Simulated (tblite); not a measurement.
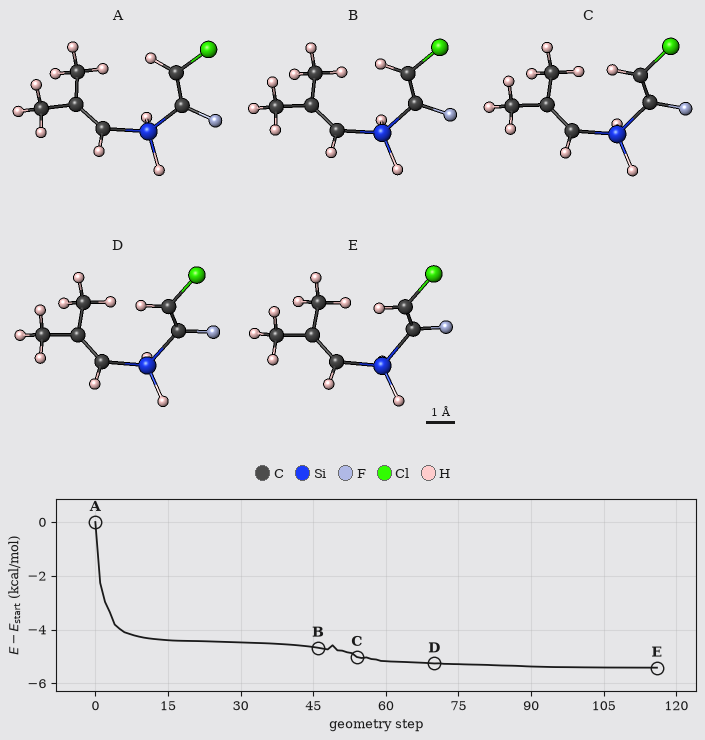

Frames of a relaxation of C$_{6}$H$_{10}$ClFSi, marked on the history of the run. A ball-and-stick model, seen face on.

These are results of GFN2-xTB geometry optimisation, gas phase (tblite), not measurements. 

Describe the path.

The atom that moves furthest after the best rigid fit is the F atom (1.34 Å). By element the largest moves are F 1.34 Å, H 1.05 Å, Cl 0.42 Å, C 0.38 Å, Si 0.17 Å. Some distances before and after: C–Si 1.830 → 1.904 Å, C–Si 1.843 → 1.875 Å, H–Si 1.488 → 1.466 Å, C–C 1.345 → 1.325 Å. Bond angles that change, for instance: C–Si–H 108.7° → 114.3°, Si–C–H 109.7° → 115.3°, C–C–H 124.5° → 120.2°. Among other motions, groups turn about C–Si by about 50°, C–Si by about 20°. After 116 geometry steps the energy has fallen by 5.42 kcal/mol. The run took 0.88 s on 1 thread of Arm Neoverse V2 (shared host). From step 0 to 46: the F atom moves most (0.37 Å), energy −4.67 kcal/mol. From step 46 to 54: the F atom moves most (0.31 Å), energy −0.34 kcal/mol. From step 54 to 70: the F atom moves most (0.36 Å), energy −0.24 kcal/mol. From step 70 to 116: the F atom moves most (0.30 Å), energy −0.16 kcal/mol.

```tsv
step	E − E(0), kcal/mol
0	0.00
1	-2.26
2	-2.97
3	-3.35
4	-3.81
5	-3.97
6	-4.10
7	-4.16
8	-4.21
9	-4.26
10	-4.30
16	-4.41
21	-4.43
27	-4.46
32	-4.49
38	-4.53
43	-4.61
49	-4.58
55	-5.06
60	-5.17
66	-5.22
71	-5.25
77	-5.30
83	-5.33
88	-5.36
94	-5.39
99	-5.40
105	-5.41
110	-5.41
116	-5.42
```
